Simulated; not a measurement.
## AlSiPH₈O: geometry relaxation (part 1 of 2)

AlSiPH₈O, computed with RHF/def2-SVP.

The input holds or restrains some coordinates. It belongs to a series of runs on one base structure; here: pulled along the bonds that form and break, towards end B. Figures and captions count atoms from 1; the log counts them from 0 in places.

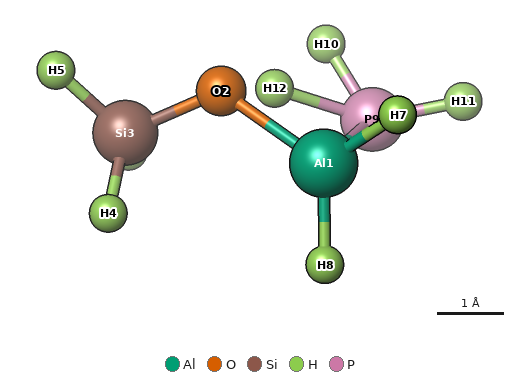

The input geometry (ball-and-stick view, seen at a tilt; atoms are numbered from 1 in the order of the input). Sticks mark near contacts.

The input
```yaml
crystal:
  periodic: [false, false, false]
  atoms:
    - { symbol: Al, position_ang: [0.0, 0.0, 0.0] }
    - { symbol: O, position_ang: [0.0, 0.0, 2.13] }
    - { symbol: Si, position_ang: [-1.3147, -0.4067, 3.0936] }
    - { symbol: H, position_ang: [-2.239, -1.2403, 2.3304] }
    - { symbol: H, position_ang: [-0.8506, -1.1432, 4.2657] }
    - { symbol: H, position_ang: [-1.9987, 0.8095, 3.5233] }
    - { symbol: H, position_ang: [1.351, 0.0, -0.78] }
    - { symbol: H, position_ang: [-1.351, 0.0, -0.78] }
    - { symbol: P, position_ang: [0.1156, 2.4456, 0.8135] }
    - { symbol: H, position_ang: [0.6761, 2.4854, 2.1176] }
    - { symbol: H, position_ang: [0.927, 3.2022, -0.0729] }
    - { symbol: H, position_ang: [0.0596, 1.2596, 1.9613] }
basis:
  gaussian: { orbitals: def2-SVP }
hamiltonian:
  xc: hf
relax:
  f_tol: 0.15
  max_steps: 25
  restrain:
    - { distance: [0, 8], at: 2.28, k: 30.0 }
    - { distance: [11, 1], at: 1.01, k: 30.0 }
    - { distance: [0, 1], at: 2.98, k: 30.0 }
    - { distance: [11, 8], at: 2.62, k: 30.0 }
```

Command:
```bash
dft run input.yaml --threads 2 --pin off --max-ram 3072MiB --backend cpu --events-out ev --progress --plain --runs-dir out
```

Output
```
The last accepted step is kept in [file] (removed where the run ends without a failure and the disk answers)
Engine: dft, x86_64-unknown-linux-gnu
Functional definition: HF
  exchange = exact_x
  correlation = 0
1099 factors; integrals over basis functions are off by at most 3.9e-4 eV
mean field evaluation 1: about -25866.8154 eV, gradient 3.2e1 eV
mean field evaluation 2: about -25866.8177 eV, gradient 3.2e1 eV
mean field evaluation 4: about -25869.5462 eV, gradient 3.8e0 eV
mean field evaluation 8: about -25869.6093 eV, gradient 2.7e-2 eV
mean field -25869.60914315 eV, -950.6906009600 hartree, gradient 2.8e-5 eV, S^2 0.000000; 0 other end points of the search recorded, 0 dependent functions left out
the calculation of the forces begins
reference -25869.60914315 eV, -950.6906009600 hartree; 29, 29 occupied and 79, 79 virtual orbitals, 1099 factors
relax step   1: F+E_penalty+E_count = -25869.60914315 eV  Δ(F+E_penalty+E_count) = +0.000e0 eV  max|allowed force component| = 5.083e0 eV/Å  E_restraint = 27.29086833 eV  max|allowed force component, restraints' pulls added| = 3.374e1 eV/Å  Δτ_max = 0.0000 Å  (27 SCF iters, accepted)
  distance Al 0 - P 8 = 2.5799 Å
  distance H 11 - O 1 = 1.2722 Å
  distance Al 0 - O 1 = 2.1300 Å
  distance H 11 - P 8 = 1.6514 Å
these checks for a lower state are left out or cut short: starts, cluster_reference, orbital_swaps, neighbouring_geometries, increment
1099 factors; integrals over basis functions are off by at most 4.1e-4 eV
mean field evaluation 16: about -25870.6533 eV, gradient 1.0e-5 eV
mean field -25870.65329510 eV, -950.7289728363 hartree, gradient 1.2e-5 eV, S^2 0.000000; 0 other end points of the search recorded, 0 dependent functions left out
[... from here on the field's lines of each further geometry are left out, up to the last ...]
relax step   2: F+E_penalty+E_count = -25870.65329510 eV  Δ(F+E_penalty+E_count) = -1.044e0 eV  max|allowed force component| = 4.825e0 eV/Å  E_restraint = 13.21785127 eV  max|allowed force component, restraints' pulls added| = 2.155e1 eV/Å  Δτ_max = 0.1949 Å  (28 SCF iters, accepted)
relax step   3: F+E_penalty+E_count = -25871.18404811 eV  Δ(F+E_penalty+E_count) = -5.308e-1 eV  max|allowed force component| = 2.946e0 eV/Å  E_restraint = 4.71646193 eV  max|allowed force component, restraints' pulls added| = 9.319e0 eV/Å  Δτ_max = 0.1947 Å  (28 SCF iters, accepted)
relax step   4: F+E_penalty+E_count = -25871.60069480 eV  Δ(F+E_penalty+E_count) = -4.166e-1 eV  max|allowed force component| = 2.932e0 eV/Å  E_restraint = 0.80277997 eV  max|allowed force component, restraints' pulls added| = 3.704e0 eV/Å  Δτ_max = 0.1947 Å  (29 SCF iters, accepted)
relax step   5: F+E_penalty+E_count = -25872.19060734 eV  Δ(F+E_penalty+E_count) = -5.899e-1 eV  max|allowed force component| = 2.125e0 eV/Å  E_restraint = 0.04186638 eV  max|allowed force component, restraints' pulls added| = 1.086e0 eV/Å  Δτ_max = 0.1946 Å  (27 SCF iters, accepted)
relax step   6: F+E_penalty+E_count = -25872.34688318 eV  Δ(F+E_penalty+E_count) = -1.563e-1 eV  max|allowed force component| = 1.618e0 eV/Å  E_restraint = 0.04487011 eV  max|allowed force component, restraints' pulls added| = 6.173e-1 eV/Å  Δτ_max = 0.1918 Å  (29 SCF iters, accepted)
relax step   7: F+E_penalty+E_count = -25872.37012205 eV  Δ(F+E_penalty+E_count) = -2.324e-2 eV  max|allowed force component| = 2.027e0 eV/Å  E_restraint = 0.03497031 eV  max|allowed force component, restraints' pulls added| = 8.890e-1 eV/Å  Δτ_max = 0.1271 Å  (28 SCF iters, accepted)
relax step   8: F+E_penalty+E_count = -25872.41866875 eV  Δ(F+E_penalty+E_count) = -4.855e-2 eV  max|allowed force component| = 1.809e0 eV/Å  E_restraint = 0.03582953 eV  max|allowed force component, restraints' pulls added| = 6.119e-1 eV/Å  Δτ_max = 0.1942 Å  (27 SCF iters, accepted)
relax step   9: F+E_penalty+E_count = -25872.46020561 eV  Δ(F+E_penalty+E_count) = -4.154e-2 eV  max|allowed force component| = 1.402e0 eV/Å  E_restraint = 0.04088208 eV  max|allowed force component, restraints' pulls added| = 6.810e-1 eV/Å  Δτ_max = 0.1961 Å  (27 SCF iters, accepted)
relax step  10: F+E_penalty+E_count = -25872.50352048 eV  Δ(F+E_penalty+E_count) = -4.331e-2 eV  max|allowed force component| = 1.434e0 eV/Å  E_restraint = 0.03681811 eV  max|allowed force component, restraints' pulls added| = 2.352e-1 eV/Å  Δτ_max = 0.2000 Å  (27 SCF iters, accepted)
relax step  11: F+E_penalty+E_count = -25872.53715651 eV  Δ(F+E_penalty+E_count) = -3.364e-2 eV  max|allowed force component| = 1.359e0 eV/Å  E_restraint = 0.03718040 eV  max|allowed force component, restraints' pulls added| = 1.361e-1 eV/Å  Δτ_max = 0.2000 Å  (28 SCF iters, accepted)
relax step  12: F+E_penalty+E_count = -25872.56407034 eV  Δ(F+E_penalty+E_count) = -2.691e-2 eV  max|allowed force component| = 1.209e0 eV/Å  E_restraint = 0.03981817 eV  max|allowed force component, restraints' pulls added| = 5.277e-1 eV/Å  Δτ_max = 0.1955 Å  (28 SCF iters, accepted)
relax step  13: F+E_penalty+E_count = -25872.58540923 eV  Δ(F+E_penalty+E_count) = -2.134e-2 eV  max|allowed force component| = 1.182e0 eV/Å  E_restraint = 0.04133333 eV  max|allowed force component, restraints' pulls added| = 4.280e-1 eV/Å  Δτ_max = 0.1942 Å  (22 SCF iters, accepted)
relax step  14: F+E_penalty+E_count = -25872.62910536 eV  Δ(F+E_penalty+E_count) = -4.370e-2 eV  max|allowed force component| = 1.298e0 eV/Å  E_restraint = 0.03735319 eV  max|allowed force component, restraints' pulls added| = 5.247e-1 eV/Å  Δτ_max = 0.1957 Å  (28 SCF iters, accepted)
relax step  15: F+E_penalty+E_count = -25872.67857349 eV  Δ(F+E_penalty+E_count) = -4.947e-2 eV  max|allowed force component| = 1.288e0 eV/Å  E_restraint = 0.03681095 eV  max|allowed force component, restraints' pulls added| = 2.065e-1 eV/Å  Δτ_max = 0.1996 Å  (27 SCF iters, accepted)
relax step  16: F+E_penalty+E_count = -25872.70825702 eV  Δ(F+E_penalty+E_count) = -2.968e-2 eV  max|allowed force component| = 1.229e0 eV/Å  E_restraint = 0.03410718 eV  max|allowed force component, restraints' pulls added| = 1.676e-1 eV/Å  Δτ_max = 0.2000 Å  (27 SCF iters, accepted)
the calculation of the forces begins
reference -25872.71830563 eV, -950.8048605735 hartree; 29, 29 occupied and 79, 79 virtual orbitals, 1095 factors
relax step  17: F+E_penalty+E_count = -25872.71830563 eV  Δ(F+E_penalty+E_count) = -1.005e-2 eV  max|allowed force component| = 1.196e0 eV/Å  E_restraint = 0.03341466 eV  max|allowed force component, restraints' pulls added| = 1.426e-1 eV/Å  Δτ_max = 0.1491 Å  (27 SCF iters, accepted)
```

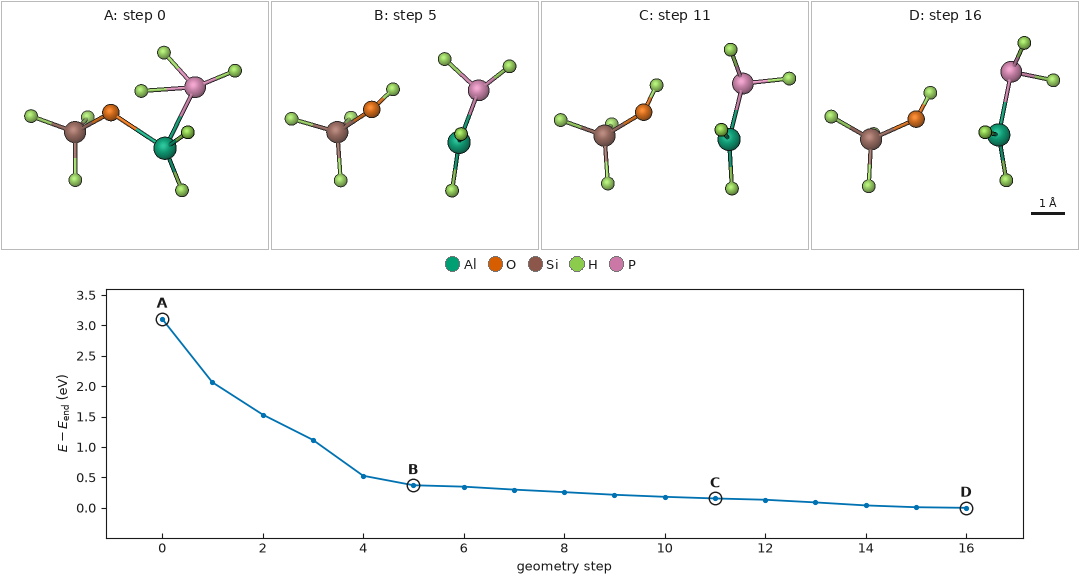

Frames of the restrained relaxation (ball-and-stick view, seen at a tilt) above the curves, on which the letters mark them (the first geometry is step 0 here and step 1 in the log).

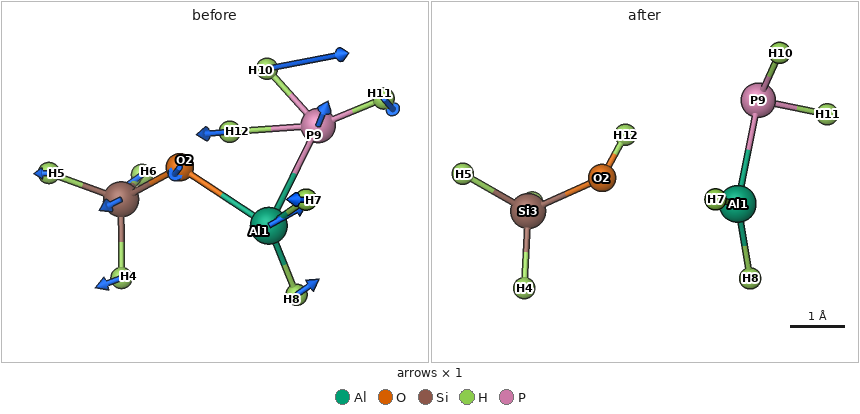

Before (left) and after (right) the restrained relaxation, at one scale (ball-and-stick view, seen at a tilt). The blue arrows give the displacements, at true length. The largest move after the best rigid fit is that of H10, 2.17 Å. Largest moves by element: H 2.17 Å, Al 0.83 Å, O 0.69 Å, P 0.64 Å, Si 0.53 Å. Among the contacts that change: P9–H12 1.651 → 2.624 Å, Al1–O2 2.130 → 2.964 Å, O2–H12 1.272 → 0.972 Å, Al1–P9 2.580 → 2.302 Å. New bonds form: O2–H12 (1.27 → 0.97 Å). Bonds break: Al1–O2 (2.13 → 2.96 Å). Among the angles that change: H7–Al1–P9 96.8° → 120.3°, H8–Al1–P9 101.3° → 117.7°, H10–P9–H11 109.4° → 97.9°. The energy falls by 3.109 eV in 16 geometry steps. Largest force component: 5.1 eV/Å at the start, 1.2 eV/Å at the end. (Atoms are counted from 1 in the order of the input.)

```
  distance Al 0 - P 8 = 2.3022 Å
  distance H 11 - O 1 = 0.9718 Å
  distance Al 0 - O 1 = 2.9639 Å
  distance H 11 - P 8 = 2.6242 Å
1095 factors; integrals over basis functions are off by at most 7.0e-4 eV
mean field -25872.71830563 eV, -950.8048605735 hartree, gradient 1.9e-5 eV, S^2 0.000000; 1 other end points of the search recorded, 0 dependent functions left out
the calculation of the forces begins
reference -25872.71830563 eV, -950.8048605735 hartree; 29, 29 occupied and 79, 79 virtual orbitals, 1095 factors
Total energy: -25872.71830563 eV, -950.8048605735 hartree
Atom 0 at     0.326220     0.633003    -0.383977 Å, force    -0.366254    -0.645605     0.039649 eV/Å
Atom 1 at    -0.612026     0.151245     2.385904 Å, force     0.482050     1.085568    -0.084162 eV/Å
Atom 2 at    -1.631220    -0.657190     3.422710 Å, force    -0.014532     0.023510     0.020980 eV/Å
Atom 3 at    -2.329108    -1.691158     2.638555 Å, force     0.032860    -0.020144    -0.031136 eV/Å
Atom 4 at    -0.878052    -1.293256     4.525551 Å, force     0.021639     0.010667    -0.014815 eV/Å
Atom 5 at    -2.615394     0.281682     4.004042 Å, force    -0.007088     0.031401     0.006910 eV/Å
Atom 6 at     1.492483    -0.408256    -0.601922 Å, force    -0.006745    -0.003536     0.036050 eV/Å
Atom 7 at    -1.122936     0.403250    -0.971549 Å, force     0.053546     0.014405    -0.064610 eV/Å
Atom 8 at     0.726502     2.606610     0.731732 Å, force     0.282705     0.653522     0.218887 eV/Å
Atom 9 at     2.100680     2.781932     0.465497 Å, force    -0.000721     0.036456    -0.003826 eV/Å
Atom 10 at     0.228591     3.549075    -0.190788 Å, force    -0.029982     0.010185    -0.009209 eV/Å
Atom 11 at    -0.310439     1.055162     2.576744 Å, force    -0.447478    -1.196430    -0.114719 eV/Å
Dipole moment:    -0.023325     0.102302     0.106912 e Å
```

Trajectory as extended XYZ (Å, eV, eV/Å), 17 frames, from step=1 to step=17
```
12
Properties=species:S:1:pos:R:3:forces:R:3 step=1 energy=-25869.60914
Al    0.0000    0.0000    0.0000    0.7079   2.5158   1.3752
O     0.0000    0.0000    2.1300   -0.8240   2.5935  -1.7086
Si   -1.3147   -0.4067    3.0936    0.2043  -0.2240   0.3313
H    -2.2390   -1.2403    2.3304   -0.1877  -0.2329  -0.2789
H    -0.8506   -1.1432    4.2657    0.1290  -0.1846   0.2563
H    -1.9987    0.8095    3.5233   -0.1082   0.3358   0.0495
H     1.3510    0.0000   -0.7800    0.3056  -0.9942   0.1080
H    -1.3510    0.0000   -0.7800   -0.3625  -0.7043   0.3318
P     0.1156    2.4456    0.8135   -2.0784   2.1749  -2.2037
H     0.6761    2.4854    2.1176    0.6586   0.2861   0.0356
H     0.9270    3.2022   -0.0729    0.6055  -0.4829   0.8474
H     0.0596    1.2596    1.9613    0.9499  -5.0833   0.8561
12
Properties=species:S:1:pos:R:3:forces:R:3 step=2 energy=-25870.65330
Al    0.0089    0.0951   -0.1096    0.5926   2.7614   1.3049
O     0.0096    0.0174    2.2554    0.3501   3.9876  -2.8557
Si   -1.3294   -0.4127    3.1111   -0.6001  -0.2922   1.0982
H    -2.2403   -1.2426    2.3270   -0.1010  -0.1962  -0.3209
H    -0.8505   -1.1461    4.2705   -0.0195  -0.3374   0.4169
H    -2.0009    0.8129    3.5247   -0.2657   0.3117   0.1085
H     1.3612   -0.0090   -0.7849    0.8732  -1.1251  -0.2818
H    -1.3598   -0.0060   -0.7817   -0.7399  -0.8032   0.0869
P     0.0969    2.4993    0.6965   -2.1311  -0.2438   1.1428
H     0.6714    2.4878    2.0919    0.0248   0.2316  -1.6823
H     0.9451    3.2099   -0.0800    1.5399   0.5310  -0.3177
H     0.0630    1.1063    2.0816    0.4765  -4.8254   1.3001
12
Properties=species:S:1:pos:R:3:forces:R:3 step=3 energy=-25871.18405
Al    0.0168    0.2118   -0.2293    0.4326   2.4083   1.0983
O     0.0218    0.0361    2.3696    0.7093  -0.2511  -2.2236
Si   -1.3427   -0.4169    3.1303   -0.9286  -0.4397   1.3374
H    -2.2402   -1.2443    2.3228   -0.0247  -0.1347  -0.3124
H    -0.8528   -1.1519    4.2777   -0.1924  -0.4672   0.5735
H    -2.0063    0.8167    3.5268   -0.4048   0.3004   0.1622
H     1.3786   -0.0253   -0.7927    1.1625  -1.1643  -0.4995
H    -1.3732   -0.0178   -0.7834   -0.8750  -0.8166  -0.0623
P     0.0691    2.5241    0.5964   -1.9438  -0.7004   2.9456
H     0.6666    2.4900    2.0562   -0.4417   0.2493  -2.5826
H     0.9692    3.2217   -0.0903    1.9326   0.8457  -0.8287
H     0.0686    0.9679    2.2184    0.5742   0.1702   0.3920
```

Time and hardware: the run behind this (12 atoms in its input) took 34 s of wall time on 2 threads of Intel Xeon Platinum 8259CL (Skylake/Cascade Lake), with a peak memory of 0.24 GiB. The host was shared, and the program was a development build.
